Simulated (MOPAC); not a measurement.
# PM6-D3 run of C4H6F2 (SMILES FC1CCC1F)

What is the vertical ionisation energy of C4H6F2 at PM6-D3? 

The calculation is run with MOPAC 23.2.5.

2 further runs of the same task are left out: 2 set aside as unsound or not needed.

## Step 1: The system as given

The species is C4H6F2 (12 atoms), meant as a singlet with charge 0. SMILES: `FC1CCC1F`. The shape was relaxed beforehand at PM6-D3.

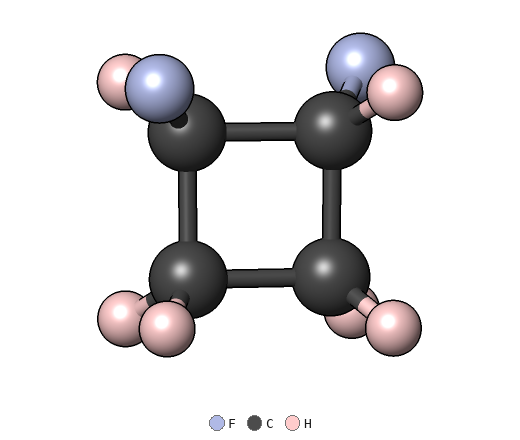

The structure, seen from a chosen angle (fluorine light blue, carbon dark grey, hydrogen pink).

## Step 2: Vibrational wavenumbers at PM6-D3

File input.mop:

```
PM6-D3 FORCE THERMO(298,398,100) AUX(PRECISION=6) T=10M THREADS=1
frequencies of C4H6F2
FC1CCC1F
F     -1.730451 +1     1.150695 +1     0.669572 +1
C     -0.414504 +1     0.801461 +1     0.643929 +1
C      0.163014 +1     0.710518 +1    -0.789425 +1
C      0.444399 +1    -0.796582 +1    -0.585848 +1
C     -0.215686 +1    -0.736016 +1     0.813051 +1
F      0.646976 +1    -1.029733 +1     1.824919 +1
H      0.117795 +1     1.456733 +1     1.353669 +1
H     -0.550423 +1     0.936437 +1    -1.592484 +1
H      1.053820 +1     1.327049 +1    -0.956249 +1
H     -0.063434 +1    -1.460034 +1    -1.295361 +1
H      1.508680 +1    -1.065432 +1    -0.585556 +1
H     -1.122931 +1    -1.345386 +1     0.961469 +1
```

Run with:

```console
$ mopac input.mop
```

input.out:

```text
MOPAC v23.2.5
PM6-D3 CALCULATION RESULTS
[...]
           Empirical Formula: C4 H6 F2  =    12 atoms
      MOLECULAR POINT GROUP   :   C2
[...]
 DIPOLE           X         Y         Z       TOTAL
 POINT-CHG.     0.727     1.587     0.029     1.746
 HYBRID        -0.035    -0.077    -0.001     0.085
 SUM            0.691     1.510     0.028     1.661
          GRADIENT NORM =   0.02031
[...]
          ZERO POINT ENERGY      55.751 KCAL/MOL
[...]
 FREQUENCY           117.78         C  3 -- C  4         +19.5% (501.7%)      0.0%
[...]
 FREQUENCY           294.49         C  3 -- C  4         +13.7% (125.7%)      0.3%
[...]
 FREQUENCY          2693.07         C  5 -- H 12         +33.8% ( 59.5%)    100.0%
[...]
 FREQUENCY          2708.98         C  4 -- H 11         +17.7% ( 43.2%)     98.1%
[...]
 FREQUENCY          2764.04         C  4 -- H 10         +25.7% ( 50.2%)     96.9%
[...]
 FREQUENCY          2765.18         C  3 -- H  9         +25.7% ( 50.2%)     96.3%
[...]
   TEMP. (K)   PARTITION FUNCTION   H.O.F.    ENTHALPY  HEAT CAPACITY ENTROPY
                                   KCAL/MOL   CAL/MOLE    CAL/K/MOL  CAL/K/MOL
 298.00  VIB.     0.5726D+01                  1661.8712    13.8281     9.0444
         ROT.     0.6952D+05                   888.2803     2.9808    25.1368
         INT.     0.3980D+06                  2550.1515    16.8089    34.1812
         TRA.     0.8543D+27                  1480.4672     4.9680    39.4701
         TOT.                     -102.207    4030.6187    21.7769    73.6513
 298.00  VIB.     0.5726D+01                  1661.8712    13.8281     9.0444
         ROT.     0.6952D+05                   888.2803     2.9808    25.1368
[...]
           FORCE CONSTANT IN CARTESIAN COORDINATES (Millidynes/A)
    ATOM   CHEMICAL       X               Y               Z
   NUMBER   SYMBOL  FORCE CONSTANT  FORCE CONSTANT  FORCE CONSTANT
      1       F        6.958652        0.651810        0.650378
      2       C        8.706723        6.588284        6.753719
      3       C        6.298162        7.200898        6.873823
      4       C        7.176445        6.400079        6.796359
      5       C        7.142694        8.072521        6.833511
      6       F        3.330592        4.275250        0.654999
      7       H        1.110196        1.946902        2.455844
      8       H        2.143233        2.676368        0.651118
      9       H        2.051109        0.775237        2.637193
     10       H        0.860616        2.045080        2.557843
[...]
 * JOB ENDED NORMALLY *
[...]
```

Run time: 0.22 s. Hardware: 1 thread of AMD EPYC 7R43 (Zen 3), shared host.

## Step 3: The doublet cation: a single-point energy at PM6-D3

File c4h6f2.mop:

```
PM6-D3 CHARGE=1 1SCF UHF DISP THREADS=1 AUX(PRECISION=6)
job C4H6F2

F -1.730451 1 1.150695 1 0.669572 1
C -0.414504 1 0.801461 1 0.643929 1
C 0.163014 1 0.710518 1 -0.789425 1
C 0.444399 1 -0.796582 1 -0.585848 1
C -0.215686 1 -0.736016 1 0.813051 1
F 0.646976 1 -1.029733 1 1.824919 1
H 0.117795 1 1.456733 1 1.353669 1
H -0.550423 1 0.936437 1 -1.592484 1
H 1.053820 1 1.327049 1 -0.956249 1
H -0.063434 1 -1.460034 1 -1.295361 1
H 1.508680 1 -1.065432 1 -0.585556 1
H -1.122931 1 -1.345386 1 0.961469 1
```

Run with:

```console
$ mopac c4h6f2.mop
```

c4h6f2.out:

```text
MOPAC v23.2.5
PM6-D3 CALCULATION RESULTS
[...]
           Empirical Formula: C4 H6 F2  =    12 atoms
      MOLECULAR POINT GROUP   :   C2
[...]
     SCF FIELD WAS ACHIEVED
[...]
                              SUM =        160.44302 KCAL/MOL = FINAL HEAT OF FORMATION
          TOTAL ENERGY            =      -1502.36628 EV
          ELECTRONIC ENERGY       =      -4820.48754 EV
          CORE-CORE REPULSION     =       3318.12126 EV
          COSMO AREA              =        119.09 SQUARE ANGSTROMS
          COSMO VOLUME            =        106.80 CUBIC ANGSTROMS
          IONIZATION POTENTIAL    =         18.248401 EV
          ALPHA SOMO LUMO (EV)    =        -18.248 -4.520
          BETA  SOMO LUMO (EV)    =        -18.294-10.990
          NO. OF ALPHA ELECTRONS  =         18
          NO. OF BETA  ELECTRONS  =         17
          MOLECULAR WEIGHT        =         92.0882         POINT GROUP:  C2
[...]
                             CARTESIAN COORDINATES
   1    F       -1.730451000     1.150695000     0.669572000
   2    C       -0.414504000     0.801461000     0.643929000
   3    C        0.163014000     0.710518000    -0.789425000
   4    C        0.444399000    -0.796582000    -0.585848000
   5    C       -0.215686000    -0.736016000     0.813051000
   6    F        0.646976000    -1.029733000     1.824919000
   7    H        0.117795000     1.456733000     1.353669000
   8    H       -0.550423000     0.936437000    -1.592484000
   9    H        1.053820000     1.327049000    -0.956249000
  10    H       -0.063434000    -1.460034000    -1.295361000
  11    H        1.508680000    -1.065432000    -0.585556000
  12    H       -1.122931000    -1.345386000     0.961469000
[...]
              NET ATOMIC CHARGES AND DIPOLE CONTRIBUTIONS
  ATOM NO.   TYPE          CHARGE      No. of ELECS.   s-Pop       p-Pop
    1          F          -0.048181        7.0482     1.97497     5.07321
    2          C           0.104295        3.8957     1.18759     2.70812
    3          C          -0.272661        4.2727     1.12419     3.14847
    4          C          -0.272658        4.2727     1.12419     3.14847
    5          C           0.104294        3.8957     1.18759     2.70812
    6          F          -0.048191        7.0482     1.97497     5.07322
    7          H           0.251661        0.7483     0.74834
    8          H           0.219668        0.7803     0.78033
    9          H           0.245221        0.7548     0.75478
   10          H           0.245225        0.7548     0.75477
   11          H           0.219670        0.7803     0.78033
   12          H           0.251656        0.7483     0.74834
 DIPOLE           X         Y         Z       TOTAL
 POINT-CHG.     1.140    -0.140    -2.610     2.852
 HYBRID        -0.107     0.013     0.245     0.268
 SUM            1.033    -0.126    -2.365     2.584
[...]
                    (S**2)  =    0.753583
[...]
 * JOB ENDED NORMALLY *
[...]
```

Run time: 0.06 s. Hardware: 1 thread of AMD EPYC 7R43 (Zen 3), shared host.

## Step 4: Summary of results

Level: PM6-D3.

```
                                          quantity            value
                  run 2, PM6-D3: heat of formation  -102.2 kcal/mol
         run 2, PM6-D3: lowest harmonic wavenumber         118 cm⁻¹
        run 2, PM6-D3: highest harmonic wavenumber        2765 cm⁻¹
                  run 2, PM6-D3: zero-point energy     233.3 kJ/mol
                      doublet cation: total energy     -55.21094 Eh
        doublet cation: HOMO energy (over α and β)        -18.25 eV
                 doublet cation: dispersion energy    -10.46 kJ/mol
                 doublet cation: heat of formation   160.4 kcal/mol
                              doublet cation: ⟨S²⟩            0.754
vertical ionisation energy (to the doublet cation)        11.390 eV
```

The vertical ionisation energy comes to 11.39 eV (1099 kJ/mol). All 30 modes (run 2, PM6-D3) are real, so the shape is a minimum at this level.
